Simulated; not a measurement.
# The 3-layer 1T-ZrS2 (AA) between two gates, part 3 of 3

Aim: screening and gap of the neutral 3-layer 1T-ZrS2 (AA) between oppositely charged gates.

Plane-wave DFT, r2SCAN-D4, built-in PAW (the session's first sound run).

So far, gap along the path (eV): step 3 (gated layer, displacement field 0) 1.47; step 4 (displacement field 0.543 V/nm) 1.40; step 5 (displacement field 1.09 V/nm) 1.28; step 6 (displacement field 2.17 V/nm) 1.02; step 7 (displacement field 4.34 V/nm) 0.492.

## 8. The series together

This step: plane-wave DFT, r2SCAN-D4, built-in PAW; response to a displacement field between two gates.

The potential behind each gate is read from every run and counted from the uncharged case.

This step gave:

```yaml
electrostatic_distance_between_the_gates: 12.70 Å
geometric_distance_between_the_gates: 26.76 Å
```

Electron's potential behind the upper gate less behind the lower, less the value without field. The step of the electron's potential energy between the gates by displacement field D/eps0:

| displacement field D/eps0 (V/nm) | step of the electron's potential energy between the gates (eV) |
| --- | --- |
| 0.00 | 0 |
| 0.54 | 0.691 |
| 1.09 | 1.38 |
| 2.17 | 2.76 |
| 4.34 | 5.52 |

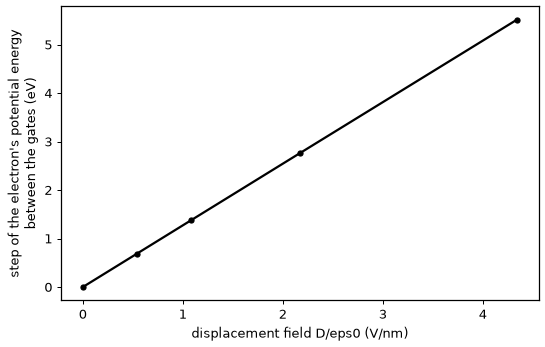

Step of the electron's potential energy between the gates, plotted against displacement field D/eps0.

The smaller of the gaps on the path and on the k-mesh, counted as 0 under 0.03 eV. The gap by displacement field D/eps0:

```csv
displacement field D/eps0 (V/nm),gap (eV)
0.00,1.47
0.54,1.40
1.09,1.28
2.17,1.02
4.34,0.492
```

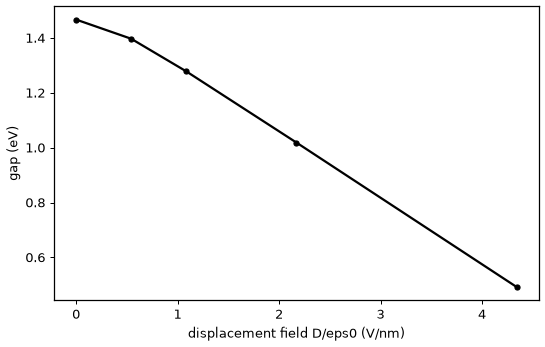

Gap against displacement field D/eps0.

By hand: 4.34 V/nm over the 26.76 Å between the sheets would give 11.62 V in vacuum; the run has 5.52 V, as over 12.70 Å.

## 9. A changed input

This step: plane-wave DFT, r2SCAN-D4, built-in PAW.

A run with a changed input: it repeats the earlier run at 0.543 V/nm with kpoints.mp_grid.grid from [24, 24, 1] to [19, 19, 1].

input.yaml

```yaml
crystal:
  lattice:
    - [3.6815714758, 0.0, 0.0]
    - [-1.8407857379, 3.1883344239, 0.0]
    - [0.0, 0.0, 60.2582981052]
  atoms:
    - { symbol: S, position: [0.6666666667, 0.3333333333, 0.377541363] }
    - { symbol: Zr, position: [0.0, 0.0, 0.4014036775] }
    - { symbol: S, position: [0.3333333333, 0.6666666667, 0.4252738482] }
    - { symbol: S, position: [0.6666666667, 0.3333333333, 0.4761407646] }
    - { symbol: Zr, position: [0.0, 0.0, 0.5] }
    - { symbol: S, position: [0.3333333333, 0.6666666667, 0.5238592354] }
    - { symbol: S, position: [0.6666666667, 0.3333333333, 0.5747261518] }
    - { symbol: Zr, position: [0.0, 0.0, 0.5985963225] }
    - { symbol: S, position: [0.3333333333, 0.6666666667, 0.622458637] }
  periodic: [true, true, false]
  symmetry: { detect: true }
kpoints:
  mp_grid: { grid: [19, 19, 1] }
  band_path:
    path: [[0, 0, 0], [0.5, 0, 0], [0.33333333, 0.33333333, 0], [0, 0, 0]]
    npoints: 16
hamiltonian:
  xc: r2scan
  dispersion: d4
scf:
  occupations: { method: fermi_dirac, width: 0.02585 }
  convergence: { dr2_threshold: 1.0e-10 }
output:
  forces: true
  eigenvalues: true
  write_potential: true
  write_density: true
  volumetric_format: npy
external_charges:
  - { charge: 0, barrier: 10, axis: 3, height: 42.008, sigma: 0.25 }
  - { charge: -0.003521, axis: 3, height: 43.508, sigma: 0.5 }
  - { charge: 0, barrier: 10, axis: 3, height: 18.25, sigma: 0.25 }
  - { charge: 0.003521, axis: 3, height: 16.75, sigma: 0.5 }
```

Launch:

```bash
$ dft run input.yaml --threads 8 --pin off --max-ram 12288MiB --backend cpu --events-out ev --progress --plain --runs-dir out
```

Numbers of over 12 decimals in the logs are rounded to 6 here.

What it wrote:

```text
[...]
Crystal: 9 atoms, lattice volume = 707.317 Å³
Basis set: ecut = 500 eV, 18063 PW (Γ), exchange–correlation on 108×108×1800 points (64 copies of the dense FFT grid, shifted against one another)
Bands: 45, of which v1, the nominal top of the filled ones, is band 36 counted from 1 (35 counted from 0)
Symmetry: 6 space group operations
k-points: 40 of 361 (time reversal used)
[...]
SCF iter   1: F=—  HF=-18036.791160 eV  |F-HF|=—  |Δ(HF+E_count)|=         —  Δρ=4.00e-3  dr2=3.03e-1  dr2_τ=1.08e-1  ethr=1.77e-3  ⟨swp⟩=12.5  Hψ=12090  notcnv=0  defer=2
[...]
SCF iter  14: F=-18036.851104 eV  HF=-18036.851104 eV  |F-HF|=8.80e-10  |Δ(HF+E_count)|=  2.80e-10  Δρ=7.32e-8  dr2=8.64e-11  dr2_τ=4.33e-12  ethr=1.00e-12  ⟨swp⟩=23.3  Hψ=16424  notcnv=0
SCF 1 converged in 14 iterations: F = -18036.851104 eV  dr2 = 8.64e-11
[...]
SCF converged after 14 iterations
Free energy (F): -18036.851104 eV
[...]
Internal energy: -18036.851104 eV  (E = F + TS)
E sigma→0 (E₀):  -18036.851104 eV
Fermi energy:    -6.034298 eV
[...]
--- Forces (eV/Å), atoms and charges each counted from 1 ---
  atom   1  S      0.00000000    -0.00000000    -0.01346557
  atom   2  Zr     0.00000000     0.00000000     0.02367266
  atom   3  S      0.00000000     0.00000000    -0.00963963
  atom   4  S      0.00000000    -0.00000000    -0.01264104
  atom   5  Zr     0.00000000     0.00000000     0.02155457
  atom   6  S      0.00000000     0.00000000    -0.00891436
  atom   7  S      0.00000000    -0.00000000    -0.01220611
  atom   8  Zr     0.00000000     0.00000000     0.02216399
  atom   9  S      0.00000000     0.00000000    -0.01050896
  external charge   1     0.00000000     0.00000000     0.00012344
  external charge   2     0.00000000     0.00000000    -0.00009557
  external charge   3     0.00000000     0.00000000    -0.00014026
  external charge   4     0.00000000     0.00000000     0.00009554
  max |Σ_I F_I| component, the external charges' with the atoms': 1.29e-6 eV/Å
--- Band table (eV; the first three rows and the last of 40) ---
  k-point 0: bands = [... 32 lower, -6.8240, -6.8240, -6.7344, -6.7344, -4.8380, -4.8380, -4.7730, -4.7730, ... 5 higher]
  k-point 1: bands = [... 32 lower, -6.9367, -6.9054, -6.8488, -6.8148, -4.7982, -4.7352, -4.7324, -4.6702, ... 5 higher]
  k-point 2: bands = [... 32 lower, -7.1823, -7.1022, -7.0094, -6.7986, -4.7559, -4.6890, -4.6155, -4.4777, ... 5 higher]
  k-point 39: bands = [... 32 lower, -8.4613, -8.4034, -8.2885, -8.1425, -4.1328, -4.0636, -3.9821, -3.4316, ... 5 higher]
```

Run time: 71 s. Hardware: 8 threads of Arm Neoverse V2, shared host; peak memory 3.7 GiB.

```csv
quantity,this run,earlier run,difference
gap along the path (eV),1.397,1.397,0
smallest direct gap along the path (eV),1.896,1.896,1.0e-6
gap on the k-mesh (eV),1.403,1.397,0.0056
"potential beyond the upper barrier and gate, less the barrier, from the Fermi level (eV)",6.380,6.379,4.0e-4
```

Nothing in the table moves by 0.01 in its unit.

The change did no harm here.

## 10. Varying the input: hamiltonian.xc = "rpbe" and basis.xc_grid = 2

This step: plane-wave DFT, r2SCAN-D4, built-in PAW, but for the change named below.

Another changed input: it repeats the earlier run at 0.543 V/nm with hamiltonian.xc from r2scan to rpbe and basis.xc_grid to 2.

Changes to input.yaml since step 9:

```diff
@@ -18,3 +18,3 @@
 kpoints:
-  mp_grid: { grid: [19, 19, 1] }
+  mp_grid: { grid: [24, 24, 1] }
   band_path:
@@ -23,3 +23,3 @@
 hamiltonian:
-  xc: r2scan
+  xc: rpbe
   dispersion: d4
@@ -39 +39,3 @@
   - { charge: 0.003521, axis: 3, height: 16.75, sigma: 0.5 }
+basis:
+  xc_grid: 2
```

What it wrote:

```text
[...]
Crystal: 9 atoms, lattice volume = 707.317 Å³
Basis set: ecut = 420 eV, 13833 PW (Γ), exchange–correlation on 50×50×810 points (8 copies of the dense FFT grid, shifted against one another)
Bands: 45, of which v1, the nominal top of the filled ones, is band 36 counted from 1 (35 counted from 0)
Symmetry: 6 space group operations
k-points: 61 of 576 (time reversal used)
[...]
SCF iter   1: F=—  HF=-18025.819450 eV  |F-HF|=—  |Δ(HF+E_count)|=         —  Δρ=2.77e-2  dr2=8.75e0  ethr=3.10e-3  ⟨swp⟩=13.6  Hψ=19570  notcnv=0
[...]
SCF iter  16: F=-18023.454213 eV  HF=-18023.454213 eV  |F-HF|=1.09e-10  |Δ(HF+E_count)|=  2.11e-10  Δρ=7.38e-8  dr2=4.18e-11  ethr=1.00e-12  ⟨swp⟩=23.2  Hψ=26482  notcnv=0
SCF 1 converged in 16 iterations: F = -18023.454213 eV  dr2 = 4.18e-11
[...]
SCF converged after 16 iterations
Free energy (F): -18023.454213 eV
[...]
Internal energy: -18023.454213 eV  (E = F + TS)
E sigma→0 (E₀):  -18023.454213 eV
Fermi energy:    -5.791517 eV
[...]
--- Forces (eV/Å), atoms and charges each counted from 1 ---
  atom   1  S      0.00000000    -0.00000000    -0.04545082
  atom   2  Zr     0.00000000     0.00000000     0.04865476
  atom   3  S      0.00000000     0.00000000     0.08510135
  atom   4  S      0.00000000    -0.00000000    -0.10635921
  atom   5  Zr     0.00000000     0.00000000     0.01978874
  atom   6  S      0.00000000     0.00000000     0.08657269
  atom   7  S      0.00000000    -0.00000000    -0.10515202
  atom   8  Zr    -0.00000000     0.00000000    -0.00615131
  atom   9  S      0.00000000     0.00000000     0.02302374
  external charge   1     0.00000000     0.00000000     0.00018468
  external charge   2     0.00000000     0.00000000    -0.00009557
  external charge   3     0.00000000     0.00000000    -0.00021115
  external charge   4     0.00000000     0.00000000     0.00009555
  max |Σ_I F_I| component, the external charges' with the atoms': 1.43e-6 eV/Å
--- Band table (eV; the first three rows and the last of 61) ---
  k-point 0: bands = [... 32 lower, -6.4385, -6.4385, -6.3503, -6.3503, -4.7366, -4.7366, -4.6763, -4.6763, ... 5 higher]
  k-point 1: bands = [... 32 lower, -6.5123, -6.4926, -6.4596, -6.4040, -4.7077, -4.6701, -4.6469, -4.6099, ... 5 higher]
  k-point 2: bands = [... 32 lower, -6.7042, -6.6308, -6.5411, -6.4514, -4.6643, -4.6023, -4.5303, -4.4963, ... 5 higher]
  k-point 60: bands = [... 32 lower, -8.0598, -8.0414, -7.9012, -7.7309, -4.0526, -3.9829, -3.9045, -3.3029, ... 5 higher]
```

Elapsed: 58 s, on 8 threads; peak memory 2.4 GiB; 7.7 min of CPU time.

This step gave:

- gap on the k-mesh: 1.126 eV
- gap along the path: 1.126 eV
- smallest direct gap along the path: 1.614 eV
- gap, the smaller of path and mesh: 1.126 eV
- potential beyond the upper barrier and gate, less the barrier, from the Fermi level: 6.133 eV

The electronic bands at the labelled points (eV, zero at the Fermi level of the run, which the smearing sets inside the gap):

```csv
point,band 33,band 34,band 35,band 36,band 37,band 38,band 39,band 40
Γ,-0.65,-0.65,-0.56,-0.56,1.05,1.05,1.12,1.12
M,-1.67,-1.57,-1.46,-1.38,0.57,0.66,0.74,2.73
K,-2.27,-2.25,-2.11,-1.94,1.74,1.81,1.89,2.49
Γ,-0.65,-0.65,-0.56,-0.56,1.05,1.05,1.12,1.12
```

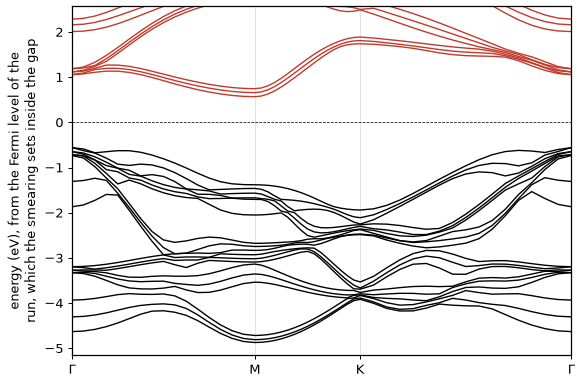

Electronic bands along the path; lines of filled and empty bands in two colours.

Force by atom:

```csv
atom,x (eV/Å),y (eV/Å),z (eV/Å),size
S1,0.000,0.000,-0.045,0.045
Zr2,0.000,0.000,0.049,0.049
S3,0.000,0.000,0.085,0.085
S4,0.000,0.000,-0.106,0.106
Zr5,0.000,0.000,0.020,0.020
S6,0.000,0.000,0.087,0.087
S7,0.000,0.000,-0.105,0.105
Zr8,0.000,0.000,-0.006,0.006
S9,0.000,0.000,0.023,0.023
```

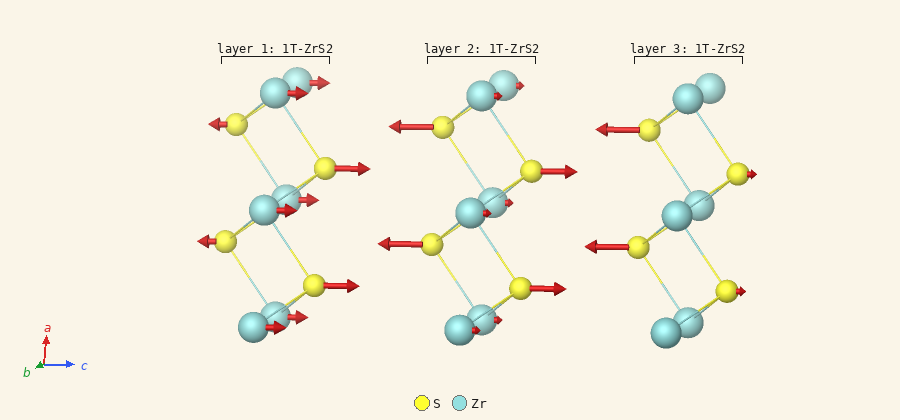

Force as arrows, the longest 0.106 eV/Å. 2×1×1 cells are drawn. Some periodic images of atoms are drawn too.

```
                                                                                quantity  this run  earlier run  difference
                                                                 gap along the path (eV)     1.126        1.397       -0.27
                                                 smallest direct gap along the path (eV)     1.614        1.896       -0.28
                                                                  gap on the k-mesh (eV)     1.126        1.397       -0.27
potential beyond the upper barrier and gate, less the barrier, from the Fermi level (eV)     6.133        6.379       -0.25
```

What moves beyond 0.01 in its unit (for the dipole 0.5 % and 5e-5 e·Å): smallest direct gap along the path (-0.283 eV), gap along the path (-0.271 eV), gap on the k-mesh (-0.271 eV) and potential beyond the upper barrier and gate, less the barrier, from the Fermi level (-0.246 eV).

## 11. Outcome

- gap with uncharged gates: 1.47 eV
- electrostatic distance between the gates: 12.7 Å
- geometric distance between the gates: 26.8 Å
- gap at 4.34 V/nm: 0.492 eV

What this shows: The gap goes from 1.47 to 0.49 eV at 4.3 V/nm. The layers screen the field: the voltage is that of a vacuum gap 14.1 Å narrower than the real distance. The gates are charged sheets behind model barriers, not atoms. Gaps are the smaller of those on the path and on the mesh; band edges between these points would make them smaller still. Spin-orbit coupling is left out.

[Logs are printed without paths, hosts, clocks, repeated set-up lines and the standing remarks that a program may print on its own settings, such as how far it seeks lower states.]

[Hosts, paths, dates, database ids (printed as entryN), source tags and the programs' standing remarks are cut or masked in the printed files.]

[Maps of the electrostatic potential energy from the program leave out the sawtooth potential of an applied field or a dipole correction, so their vacuum need not be flat; planar profiles and work functions include it.]
